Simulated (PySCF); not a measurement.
# BrGe2H6N: NMR shifts at several levels of theory

How much do the NMR shifts of BrGe2H6N (`[GeH3][NH][GeH2][Br]`) depend on the level of theory, and what does each level cost?

Programs: PySCF 2.14.0, with density-fitted response routines of our own. Each step states its level of theory. These are calculated values for one molecule in the gas phase, unless marked as measured. Atoms are numbered from 0 throughout.

## 1. The molecule as given

10 atoms, charge 0, multiplicity 1; geometry from: GFN2-xTB. The atoms were then displaced at random by about 0.01 Å, so the start is not that level's minimum.

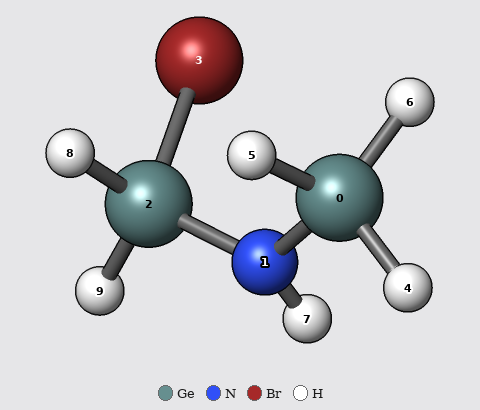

As it starts; germanium teal, nitrogen blue, bromine red, hydrogen white, atoms numbered.

## 2. Geometry optimisation at PBE0-D3(BJ)/def2-SVP

Job settings and geometry (Å):

```
{"job": {"xc": "PBE0", "basis": "def2-SVP", "d3": "d3bj", "grid": 1, "shake": 0.01, "kind": "geom"}, "charge": 0, "multiplicity": 1}
Ge    -1.587930     0.098410     0.359270
N     -0.112850    -0.650160    -0.347400
Ge     1.500000     0.125420    -0.483220
Br     2.564620     0.310030     1.554590
H     -2.744820    -0.762760    -0.070110
H     -1.690230     1.487750    -0.262670
H     -1.523360     0.238200     1.849900
H     -0.090430    -1.649770    -0.335340
H      1.338140     1.533530    -0.967380
H      2.397310    -0.751590    -1.318690
```

The run is started by

```bash
> OMP_NUM_THREADS=1 python probes_run.py task.json out
```

The driver reads the jobs from task.json and runs them one after another.

The log of the run:

```text
step   0  E = -6784.81431205  max force = 0.016065
step   1  E = -6784.81754741  max force = 0.004422
step   2  E = -6784.81800453  max force = 0.001319
step   3  E = -6784.81799461  max force = 0.001218
step   4  E = -6784.81801881  max force = 0.001250
step   5  E = -6784.81806202  max force = 0.000756
step   6  E = -6784.81808412  max force = 0.000777
step   7  E = -6784.81810356  max force = 0.000585
step   8  E = -6784.81811604  max force = 0.000542
step   9  E = -6784.81811972  max force = 0.000535
step  10  E = -6784.81812119  max force = 0.000559
step  11  E = -6784.81812187  max force = 0.000563
step  12  E = -6784.81812220  max force = 0.000570
step  13  E = -6784.81812235  max force = 0.000571
step  14  E = -6784.81812245  max force = 0.000571
step  15  E = -6784.81812254  max force = 0.000572
step  16  E = -6784.81812264  max force = 0.000574
step  17  E = -6784.81812273  max force = 0.000575
step  18  E = -6784.81812283  max force = 0.000577
step  19  E = -6784.81812293  max force = 0.000576
step  20  E = -6784.81812302  max force = 0.000577
step  21  E = -6784.81812311  max force = 0.000578
step  22  E = -6784.81812321  max force = 0.000578
step  23  E = -6784.81812330  max force = 0.000579
step  24  E = -6784.81812338  max force = 0.000579
step  25  E = -6784.81812347  max force = 0.000581
step  26  E = -6784.81812355  max force = 0.000582
step  27  E = -6784.81812364  max force = 0.000584
step  28  E = -6784.81812373  max force = 0.000583
step  29  E = -6784.81812382  max force = 0.000584
step  30  E = -6784.81812390  max force = 0.000584
step  31  E = -6784.81812398  max force = 0.000584
step  32  E = -6784.81812406  max force = 0.000587
step  33  E = -6784.81812414  max force = 0.000586
step  34  E = -6784.81812423  max force = 0.000587
step  35  E = -6784.81812431  max force = 0.000586
step  36  E = -6784.81812439  max force = 0.000589
step  37  E = -6784.81812446  max force = 0.000589
step  38  E = -6784.81812454  max force = 0.000590
step  39  E = -6784.81812461  max force = 0.000592
step  40  E = -6784.81812468  max force = 0.000591
step  41  E = -6784.81812476  max force = 0.000592
step  42  E = -6784.81812483  max force = 0.000592
step  43  E = -6784.81812490  max force = 0.000594
step  44  E = -6784.81812497  max force = 0.000593
step  45  E = -6784.81812505  max force = 0.000594
optimisation not converged
```

Wall time 9.1 min (1 thread of Arm Neoverse V1, shared host); peak memory 0.63 GiB.

Relaxation path: (not every step is listed)

| step | energy from step 0 (eV) | largest force component (eV/Å) |
| --- | --- | --- |
| 0 | 0.0000 | 0.8261 |
| 1 | -0.0880 | 0.2274 |
| 2 | -0.1005 | 0.0678 |
| 3 | -0.1002 | 0.0626 |
| 4 | -0.1009 | 0.0643 |
| 5 | -0.1020 | 0.0389 |
| 6 | -0.1026 | 0.0400 |
| 7 | -0.1032 | 0.0301 |
| 8 | -0.1035 | 0.0279 |
| 11 | -0.1037 | 0.0290 |
| 14 | -0.1037 | 0.0294 |
| 17 | -0.1037 | 0.0296 |
| 20 | -0.1037 | 0.0297 |
| 23 | -0.1037 | 0.0298 |
| 26 | -0.1037 | 0.0299 |
| 29 | -0.1037 | 0.0300 |
| 32 | -0.1037 | 0.0302 |
| 35 | -0.1037 | 0.0301 |
| 38 | -0.1037 | 0.0303 |
| 40 | -0.1037 | 0.0304 |
| 41 | -0.1037 | 0.0304 |
| 42 | -0.1038 | 0.0304 |
| 43 | -0.1038 | 0.0305 |
| 44 | -0.1038 | 0.0305 |
| 45 | -0.1038 | 0.0305 |

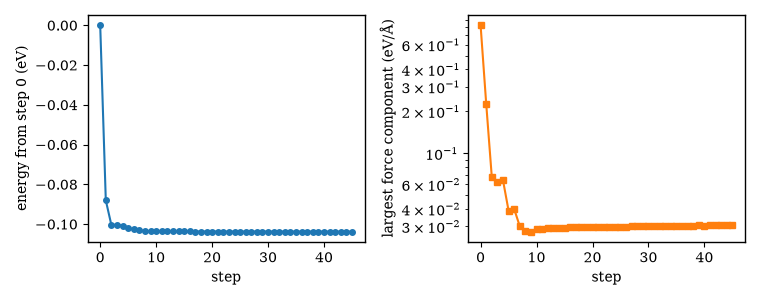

Energy and largest force along the relaxation.

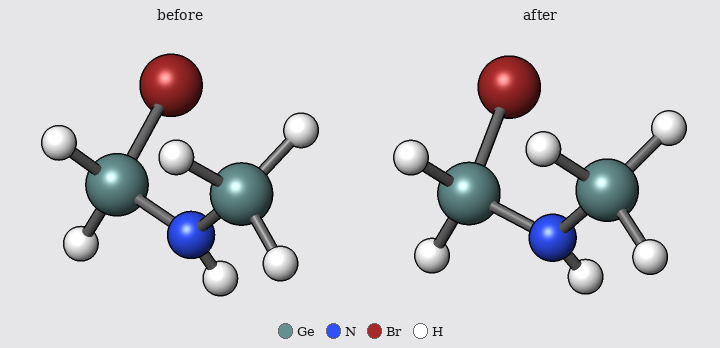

The geometry before (left) and after (right).

Close pairs (by a distance rule), those that changed most:

| bond | before (Å) | after (Å) | change (Å) |
| --- | --- | --- | --- |
| Ge0–N1 | 1.799 | 1.846 | +0.048 |
| Ge0–H6 | 1.499 | 1.542 | +0.044 |
| Ge2–H8 | 1.498 | 1.532 | +0.035 |
| Ge0–H4 | 1.505 | 1.539 | +0.034 |
| Ge2–H9 | 1.507 | 1.534 | +0.026 |
| Ge2–Br3 | 2.307 | 2.330 | +0.024 |
| N1–Ge2 | 1.795 | 1.813 | +0.018 |
| N1–H7 | 1.000 | 1.017 | +0.017 |

The final coordinates are the input of the step that follows.

The optimisation stopped before it met its thresholds, so this geometry is not quite a stationary point, and what follows inherits that.

| at the end point | value |
| --- | --- |
| point group (found at 0.08 Å tolerance) | C1 |
| rotational constants (GHz, main isotopes) | 2.854, 0.636, 0.538 |
| dipole moment (D) | 2.18 |

## 3. Shielding tensors: HF/pcSseg-1

Job settings and geometry (Å):

```
{"job": {"kind": "nmr", "xc": "HF", "basis": "pcSseg-1", "pop": false}, "charge": 0, "multiplicity": 1}
Ge    -1.233188     0.218708     0.598533
N      0.215999    -0.560925    -0.239027
Ge     1.790899     0.269322    -0.583073
Br     3.011727     0.641213     1.366409
H     -2.477552    -0.606481     0.226766
H     -1.323141     1.648650     0.041969
H     -1.078579     0.260540     2.132553
H      0.290616    -1.567506    -0.114845
H      1.499109     1.658656    -1.159849
H      2.664731    -0.630293    -1.465590
```

Method: GIAO HF/pcSseg-1 NMR shielding, non-relativistic, gas phase.

The log of the run:

```text
final grid: 82376 points
cycle   1  E = -6780.2786158275  dE = -2.651e+00  |g| = 7.928e-01  |ddm| = 3.077e+00
cycle   2  E = -6780.3381328174  dE = -5.952e-02  |g| = 4.330e-01  |ddm| = 6.554e-01
cycle   3  E = -6780.3542791629  dE = -1.615e-02  |g| = 6.296e-02  |ddm| = 2.437e-01
cycle   4  E = -6780.3550949081  dE = -8.157e-04  |g| = 1.380e-02  |ddm| = 6.552e-02
cycle   5  E = -6780.3551719835  dE = -7.708e-05  |g| = 4.288e-03  |ddm| = 2.486e-02
cycle   6  E = -6780.3551782843  dE = -6.301e-06  |g| = 1.408e-03  |ddm| = 6.397e-03
cycle   7  E = -6780.3551791591  dE = -8.748e-07  |g| = 4.618e-04  |ddm| = 2.134e-03
cycle   8  E = -6780.3551793317  dE = -1.727e-07  |g| = 1.248e-04  |ddm| = 1.273e-03
cycle   9  E = -6780.3551793428  dE = -1.101e-08  |g| = 3.671e-05  |ddm| = 3.378e-04
cycle  10  E = -6780.3551793433  dE = -5.775e-10  |g| = 1.317e-05  |ddm| = 7.376e-05
converged SCF energy = -6780.3551793433

GIAO shielding tensors (ppm)
atom      isotropic    diamagn.    paramagn.     s11        s22        s33       span
  0 Ge    1625.974    2754.359   -1128.386   1539.631   1577.974   1760.316    220.685
  1 N      267.042     331.022     -63.980    239.420    268.715    292.990     53.570
  2 Ge    1516.767    2752.190   -1235.423   1405.971   1531.361   1612.970    206.999
  3 Br    2779.806    3124.911    -345.105   2537.051   2838.327   2964.039    426.988
  4 H       27.292      28.385      -1.092     20.443     22.358     39.077     18.634
  5 H       27.429      28.996      -1.567     20.770     24.026     37.491     16.720
  6 H       27.146      28.505      -1.360     19.821     23.886     37.731     17.910
  7 H       32.064      33.948      -1.883     21.481     29.048     45.663     24.182
  8 H       26.648      27.564      -0.916     19.664     22.355     37.925     18.261
  9 H       26.481      26.782      -0.301     18.768     21.980     38.696     19.928
```

It took 17 s on 1 thread of Arm Neoverse V1, shared host; peak memory 0.97 GiB.

Shifts follow as δ = σ(reference) − σ, with reference shieldings (ppm) from runs at the same level and on the same kind of geometry: 1H TMS 31.69, 15N NH3 265.7, 73Ge GeMe4 1498, 79Br HBr 2633. The references are single molecules in the gas phase, so shifts against H2O, NH3, PH3, H3PO4 or CFCl3 are not on the usual liquid scales and can be off by tens of ppm. Atoms listed in one row are averaged.

| atoms | environment | σ (ppm) | δ (ppm) |
| --- | --- | --- | --- |
| H8, H9 | hydrogen on a germanium bonded to Br, N | 26.56 | 5.12 |
| H4, H5, H6 | hydrogen on a germanium bonded to N | 27.29 | 4.40 |
| H7 | hydrogen on a nitrogen bonded to 2 Ge | 32.06 | -0.38 |
| Ge2 | germanium bonded to Br, N, 2 H | 1517 | -19 |
| Ge0 | germanium bonded to N, 3 H | 1626 | -128 |
| N1 | nitrogen bonded to 2 Ge, H | 267.0 | -1.3 |
| Br3 | bromine bonded to Ge | 2780 | -147 |

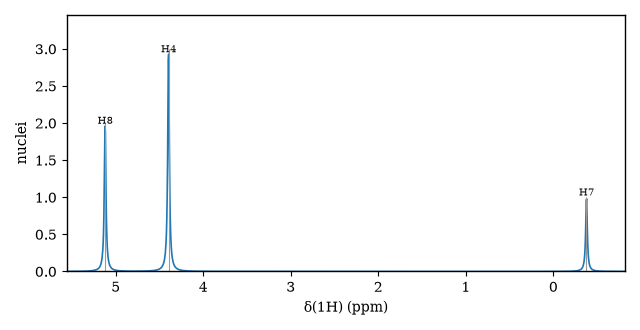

1H lines at the computed shifts, without couplings. Lines are broadened to a width of 0.02 ppm (Lorentzian).

## 4. Nuclear shieldings: LDA/pcSseg-1

The job, as its differences from that of step 3:

```diff
@@ -1,2 +1,2 @@
-{"job": {"kind": "nmr", "xc": "HF", "basis": "pcSseg-1", "pop": false}, "charge": 0, "multiplicity": 1}
+{"job": {"kind": "nmr", "xc": "LDA", "basis": "pcSseg-1", "pop": false}, "charge": 0, "multiplicity": 1}
 Ge    -1.233188     0.218708     0.598533
```

Method: GIAO LDA/pcSseg-1 NMR shielding, non-relativistic, gas phase.

The log of the run:

```text
coarse grid: 42120 points
cycle   1  E = -6775.3793864988  dE = -2.290e+00  |g| = 1.915e+00  |ddm| = 3.219e+00
cycle   2  E = -6774.8498472284  dE =  5.295e-01  |g| = 2.414e+00  |ddm| = 2.195e+00
cycle   3  E = -6775.4214468968  dE = -5.716e-01  |g| = 8.844e-01  |ddm| = 2.143e+00
cycle   4  E = -6775.5841764608  dE = -1.627e-01  |g| = 2.194e-01  |ddm| = 7.736e-01
cycle   5  E = -6775.5897527385  dE = -5.576e-03  |g| = 8.492e-02  |ddm| = 2.352e-01
cycle   6  E = -6775.5910753652  dE = -1.323e-03  |g| = 2.389e-02  |ddm| = 1.017e-01
cycle   7  E = -6775.5911939518  dE = -1.186e-04  |g| = 4.113e-03  |ddm| = 3.028e-02
cycle   8  E = -6775.5911972954  dE = -3.344e-06  |g| = 1.097e-03  |ddm| = 5.788e-03
final grid: 82376 points
cycle   9  E = -6775.5910788702  dE =  1.873e-07  |g| = 1.442e-03  |ddm| = 2.980e-03
cycle  10  E = -6775.5910780272  dE =  8.430e-07  |g| = 2.358e-03  |ddm| = 3.886e-03
cycle  11  E = -6775.5910794044  dE = -1.377e-06  |g| = 5.472e-04  |ddm| = 2.403e-03
cycle  12  E = -6775.5910794576  dE = -5.319e-08  |g| = 1.305e-04  |ddm| = 4.982e-04
cycle  13  E = -6775.5910794611  dE = -3.463e-09  |g| = 1.389e-05  |ddm| = 1.310e-04
cycle  14  E = -6775.5910794611  dE = -3.456e-11  |g| = 3.427e-06  |ddm| = 1.673e-05
converged SCF energy = -6775.5910794611

GIAO shielding tensors (ppm)
atom      isotropic    diamagn.    paramagn.     s11        s22        s33       span
  0 Ge    1373.122    2756.085   -1382.963   1238.731   1292.811   1587.825    349.095
  1 N      224.822     326.520    -101.698    187.327    230.674    256.465     69.138
  2 Ge    1209.057    2754.924   -1545.867   1003.223   1271.526   1352.421    349.197
  3 Br    2425.549    3123.262    -697.713   2000.535   2484.899   2791.213    790.679
  4 H       25.598      27.287      -1.690     18.806     20.913     37.074     18.268
  5 H       25.800      28.017      -2.217     19.404     22.500     35.496     16.092
  6 H       25.275      27.409      -2.134     17.844     22.006     35.974     18.130
  7 H       30.183      32.100      -1.917     20.560     28.692     41.297     20.738
  8 H       24.597      26.994      -2.397     17.559     20.613     35.620     18.061
  9 H       24.327      26.076      -1.749     16.470     20.138     36.373     19.904
```

Wall time 26 s (1 thread of Arm Neoverse V1, shared host); peak memory 0.83 GiB.

Key values: δ Ge2 18, Ge0 -146, N1 47.1, Br3 155, H8 6.37, H4 5.27 ppm (means over like atoms).

## 5. NMR shieldings: PBE/pcSseg-1

The job, as its differences from that of step 4:

```diff
@@ -1,2 +1,2 @@
-{"job": {"kind": "nmr", "xc": "LDA", "basis": "pcSseg-1", "pop": false}, "charge": 0, "multiplicity": 1}
+{"job": {"kind": "nmr", "xc": "PBE", "basis": "pcSseg-1", "pop": false}, "charge": 0, "multiplicity": 1}
 Ge    -1.233188     0.218708     0.598533
```

Level: GIAO PBE/pcSseg-1 NMR shielding, non-relativistic, gas phase.

The log of the run:

```text
coarse grid: 42120 points
cycle   1  E = -6784.5874507048  dE = -2.287e+00  |g| = 1.797e+00  |ddm| = 3.250e+00
cycle   2  E = -6784.0892783986  dE =  4.982e-01  |g| = 2.300e+00  |ddm| = 2.175e+00
cycle   3  E = -6784.6519951003  dE = -5.627e-01  |g| = 7.849e-01  |ddm| = 2.058e+00
cycle   4  E = -6784.7821773483  dE = -1.302e-01  |g| = 2.075e-01  |ddm| = 7.213e-01
cycle   5  E = -6784.7876727600  dE = -5.495e-03  |g| = 7.154e-02  |ddm| = 2.156e-01
cycle   6  E = -6784.7885891084  dE = -9.163e-04  |g| = 2.127e-02  |ddm| = 8.480e-02
cycle   7  E = -6784.7886804539  dE = -9.135e-05  |g| = 3.615e-03  |ddm| = 2.604e-02
cycle   8  E = -6784.7886827331  dE = -2.279e-06  |g| = 9.325e-04  |ddm| = 4.440e-03
final grid: 82376 points
cycle   9  E = -6784.7885665028  dE =  1.237e-07  |g| = 1.244e-03  |ddm| = 2.696e-03
cycle  10  E = -6784.7885658015  dE =  7.014e-07  |g| = 2.109e-03  |ddm| = 3.338e-03
cycle  11  E = -6784.7885668948  dE = -1.093e-06  |g| = 4.633e-04  |ddm| = 2.094e-03
cycle  12  E = -6784.7885669355  dE = -4.061e-08  |g| = 1.052e-04  |ddm| = 4.406e-04
cycle  13  E = -6784.7885669377  dE = -2.216e-09  |g| = 9.904e-06  |ddm| = 1.083e-04
cycle  14  E = -6784.7885669377  dE = -3.820e-11  |g| = 2.912e-06  |ddm| = 1.149e-05
converged SCF energy = -6784.7885669377

GIAO shielding tensors (ppm)
atom      isotropic    diamagn.    paramagn.     s11        s22        s33       span
  0 Ge    1405.699    2755.885   -1350.186   1286.338   1334.786   1595.973    309.634
  1 N      225.560     327.021    -101.461    193.052    229.295    254.333     61.280
  2 Ge    1259.722    2754.676   -1494.954   1069.976   1315.271   1393.919    323.943
  3 Br    2468.392    3123.963    -655.571   2079.264   2504.846   2821.065    741.801
  4 H       26.280      27.945      -1.666     19.563     21.598     37.678     18.115
  5 H       26.473      28.666      -2.193     20.113     23.200     36.106     15.994
  6 H       25.942      28.036      -2.093     18.606     22.715     36.506     17.901
  7 H       30.796      32.801      -2.004     21.382     29.277     41.729     20.347
  8 H       25.338      27.599      -2.261     18.347     21.349     36.318     17.971
  9 H       25.080      26.685      -1.605     17.284     20.895     37.061     19.777
```

Wall time 30 s (1 thread of Arm Neoverse V1, shared host); peak memory 0.92 GiB.

Key values: δ Ge2 1, Ge0 -145, N1 39.5, Br3 83, H8 5.99, H4 4.97 ppm (means over like atoms).

## 6. NMR shieldings: BLYP/pcSseg-1

The job, as its differences from that of step 5:

```diff
@@ -1,2 +1,2 @@
-{"job": {"kind": "nmr", "xc": "PBE", "basis": "pcSseg-1", "pop": false}, "charge": 0, "multiplicity": 1}
+{"job": {"kind": "nmr", "xc": "BLYP", "basis": "pcSseg-1", "pop": false}, "charge": 0, "multiplicity": 1}
 Ge    -1.233188     0.218708     0.598533
```

Level: GIAO BLYP/pcSseg-1 NMR shielding, non-relativistic, gas phase.

The log of the run:

```text
coarse grid: 42120 points
cycle   1  E = -6785.7762242023  dE = -2.250e+00  |g| = 1.851e+00  |ddm| = 3.244e+00
cycle   2  E = -6785.1534679084  dE =  6.228e-01  |g| = 2.464e+00  |ddm| = 2.390e+00
cycle   3  E = -6785.8345670186  dE = -6.811e-01  |g| = 8.649e-01  |ddm| = 2.295e+00
cycle   4  E = -6785.9943123857  dE = -1.597e-01  |g| = 2.061e-01  |ddm| = 7.671e-01
cycle   5  E = -6785.9989230410  dE = -4.611e-03  |g| = 8.320e-02  |ddm| = 2.258e-01
cycle   6  E = -6786.0001785937  dE = -1.256e-03  |g| = 2.434e-02  |ddm| = 9.942e-02
cycle   7  E = -6786.0002962573  dE = -1.177e-04  |g| = 3.634e-03  |ddm| = 2.915e-02
cycle   8  E = -6786.0002985607  dE = -2.303e-06  |g| = 1.064e-03  |ddm| = 4.870e-03
final grid: 82376 points
cycle   9  E = -6786.0001722949  dE =  1.420e-07  |g| = 1.348e-03  |ddm| = 3.118e-03
cycle  10  E = -6786.0001715556  dE =  7.394e-07  |g| = 2.160e-03  |ddm| = 3.712e-03
cycle  11  E = -6786.0001727802  dE = -1.225e-06  |g| = 5.312e-04  |ddm| = 2.311e-03
cycle  12  E = -6786.0001728287  dE = -4.852e-08  |g| = 1.191e-04  |ddm| = 4.709e-04
cycle  13  E = -6786.0001728318  dE = -3.041e-09  |g| = 9.180e-06  |ddm| = 1.212e-04
cycle  14  E = -6786.0001728318  dE = -1.364e-11  |g| = 2.797e-06  |ddm| = 1.259e-05
converged SCF energy = -6786.0001728318

GIAO shielding tensors (ppm)
atom      isotropic    diamagn.    paramagn.     s11        s22        s33       span
  0 Ge    1390.397    2755.099   -1364.701   1272.843   1320.565   1577.784    304.940
  1 N      217.814     326.184    -108.369    184.916    220.737    247.790     62.875
  2 Ge    1239.884    2754.050   -1514.166   1045.128   1299.875   1374.649    329.521
  3 Br    2430.342    3124.292    -693.950   2024.585   2451.644   2814.797    790.212
  4 H       26.511      28.207      -1.696     19.839     21.855     37.839     17.999
  5 H       26.702      28.927      -2.225     20.400     23.433     36.275     15.875
  6 H       26.157      28.284      -2.127     18.868     22.942     36.659     17.791
  7 H       30.946      32.775      -1.829     21.814     29.645     41.378     19.564
  8 H       25.562      27.930      -2.368     18.576     21.601     36.509     17.933
  9 H       25.307      27.009      -1.702     17.514     21.156     37.250     19.736
```

Run time: 30 s. Hardware: 1 thread of Arm Neoverse V1, shared host; peak memory 0.92 GiB.

Key values: δ Ge2 -5, Ge0 -156, N1 44.8, Br3 83, H8 5.93, H4 4.90 ppm (means over like atoms).

## 7. NMR shieldings: BP86/pcSseg-1

The job, as its differences from that of step 6:

```diff
@@ -1,2 +1,2 @@
-{"job": {"kind": "nmr", "xc": "BLYP", "basis": "pcSseg-1", "pop": false}, "charge": 0, "multiplicity": 1}
+{"job": {"kind": "nmr", "xc": "BP86", "basis": "pcSseg-1", "pop": false}, "charge": 0, "multiplicity": 1}
 Ge    -1.233188     0.218708     0.598533
```

With the program's defaults for keys left out, this is: GIAO BP86/pcSseg-1 NMR shielding, non-relativistic, gas phase.

The log of the run:

```text
coarse grid: 42120 points
cycle   1  E = -6786.4998694185  dE = -2.278e+00  |g| = 1.792e+00  |ddm| = 3.235e+00
cycle   2  E = -6785.9994572342  dE =  5.004e-01  |g| = 2.304e+00  |ddm| = 2.154e+00
cycle   3  E = -6786.5650676005  dE = -5.656e-01  |g| = 7.823e-01  |ddm| = 2.040e+00
cycle   4  E = -6786.6942987406  dE = -1.292e-01  |g| = 2.079e-01  |ddm| = 7.136e-01
cycle   5  E = -6786.6998471662  dE = -5.548e-03  |g| = 7.141e-02  |ddm| = 2.138e-01
cycle   6  E = -6786.7007582326  dE = -9.111e-04  |g| = 2.146e-02  |ddm| = 8.501e-02
cycle   7  E = -6786.7008519013  dE = -9.367e-05  |g| = 3.613e-03  |ddm| = 2.626e-02
cycle   8  E = -6786.7008541928  dE = -2.292e-06  |g| = 9.605e-04  |ddm| = 4.480e-03
final grid: 82376 points
cycle   9  E = -6786.7007449065  dE =  1.345e-07  |g| = 1.299e-03  |ddm| = 2.921e-03
cycle  10  E = -6786.7007440999  dE =  8.066e-07  |g| = 2.232e-03  |ddm| = 3.495e-03
cycle  11  E = -6786.7007453356  dE = -1.236e-06  |g| = 4.881e-04  |ddm| = 2.200e-03
cycle  12  E = -6786.7007453811  dE = -4.548e-08  |g| = 1.128e-04  |ddm| = 4.654e-04
cycle  13  E = -6786.7007453836  dE = -2.538e-09  |g| = 1.052e-05  |ddm| = 1.154e-04
cycle  14  E = -6786.7007453836  dE = -3.729e-11  |g| = 2.934e-06  |ddm| = 1.223e-05
converged SCF energy = -6786.7007453836

GIAO shielding tensors (ppm)
atom      isotropic    diamagn.    paramagn.     s11        s22        s33       span
  0 Ge    1398.696    2756.020   -1357.323   1278.939   1328.175   1588.975    310.037
  1 N      223.826     327.459    -103.633    190.582    227.897    252.999     62.417
  2 Ge    1250.301    2754.859   -1504.559   1057.625   1308.687   1384.590    326.965
  3 Br    2458.341    3124.171    -665.830   2062.599   2490.750   2821.674    759.076
  4 H       26.300      27.966      -1.666     19.586     21.626     37.686     18.100
  5 H       26.488      28.698      -2.210     20.127     23.225     36.110     15.983
  6 H       25.964      28.069      -2.105     18.635     22.741     36.516     17.881
  7 H       30.785      32.785      -2.001     21.441     29.314     41.599     20.158
  8 H       25.344      27.631      -2.287     18.355     21.363     36.314     17.959
  9 H       25.088      26.705      -1.617     17.296     20.913     37.057     19.761
```

Wall time 30 s (1 thread of Arm Neoverse V1, shared host); peak memory 0.92 GiB.

In short: δ Ge2 3, Ge0 -146, N1 39.3, Br3 88, H8 6.05, H4 5.02 ppm (means over like atoms).

[end of part 1 of 2]
